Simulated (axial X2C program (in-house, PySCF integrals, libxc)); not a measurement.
RfN: relativistic diatomic calculation

- system: RfN, single determinant with Ω = 1/2 (not the lowest found). The distance is the PBE0 minimum at charge 0.
- method: expectation values, HF and Kohn-Sham, two-component X2C with atomic mean-field Coulomb and Gaunt terms, Rf dyall-cv3z, N dyall-av3z (cores contracted) (axial X2C program (in-house, PySCF integrals, libxc))

### Input
```
{"zs": [104, 7], "q": 0, "bas": ["dyall-cv3z", "dyall-av3z"], "r0": 2.0, "levels": ["PBE0", "HF", "PBE50", "BHandHLYP", "LDA"], "nst": 3}
```

The line is the task of a batch: nuclear charges, charge, bases, the levels to run, a first guess of the distance and further settings. This report covers the levels named above. The log is that of the reference distance, started from orbitals converged before.

Hardware: 1 thread of Arm Neoverse V2, 24 GiB of memory available, shared host.

Launched within a batch (the task file carries these settings):
```bash
python <driver script> task.json out
```

### Output
```
two-component X2C + atomic mean field  PBE0
basis functions 279  fitting functions 1253  grid points 5077
iter        total energy     max residual
   1     -38694.304911177     7.33e-06
   2     -38694.304911180     7.49e-06
   3     -38694.304911181     6.05e-06
converged
one-electron -52642.89656345  Coulomb 14410.12286842  exact exchange -153.36139181  xc functional -472.17294738  nuclear repulsion 211.55464555  atomic mean-field constant -47.55152251
```

### Expectation values by level of theory

```
                                             quantity    PBE0      HF   PBE50  BHandHLYP     LDA
effective field for an electron dipole moment (GV/cm)     161     251     187        229     176
           field gradient at the first nucleus (a.u.)   −5.97   −9.60   −6.96      −7.76   −5.54
          field gradient at the second nucleus (a.u.)    1.05   0.708   0.927      0.828    1.07
                           A∥/gI, first nucleus (MHz)  −45600  −43800  −46300     −45700  −44800
                          A∥/gI, second nucleus (MHz)    −461    −540    −486       −536    −457
```

Each column comes from one determinant with 3 or more unpaired spinors, which can mix states, in a basis with contracted cores. The spread over the levels shows only part of the uncertainty.

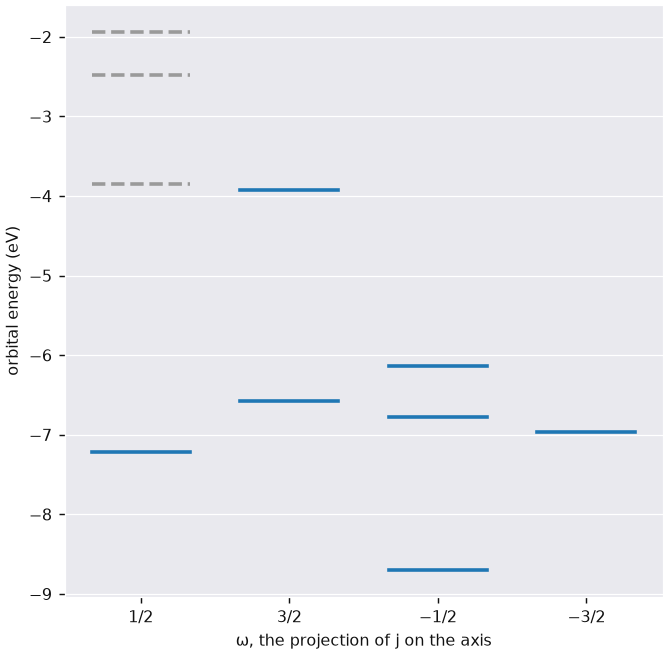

Orbital energies (PBE0) near the frontier at 1.82 Å, filled (solid) and empty (dashed). The highest filled spinor (3/2; 94 % Rf d, 3 % N d) lies at −3.93 eV, the lowest empty one (1/2; 41 % N p, 36 % Rf s) at −3.85 eV.

### Results in brief

- outcome: converged
- wall time: 9.9 s
- peak memory: 0.56 GiB
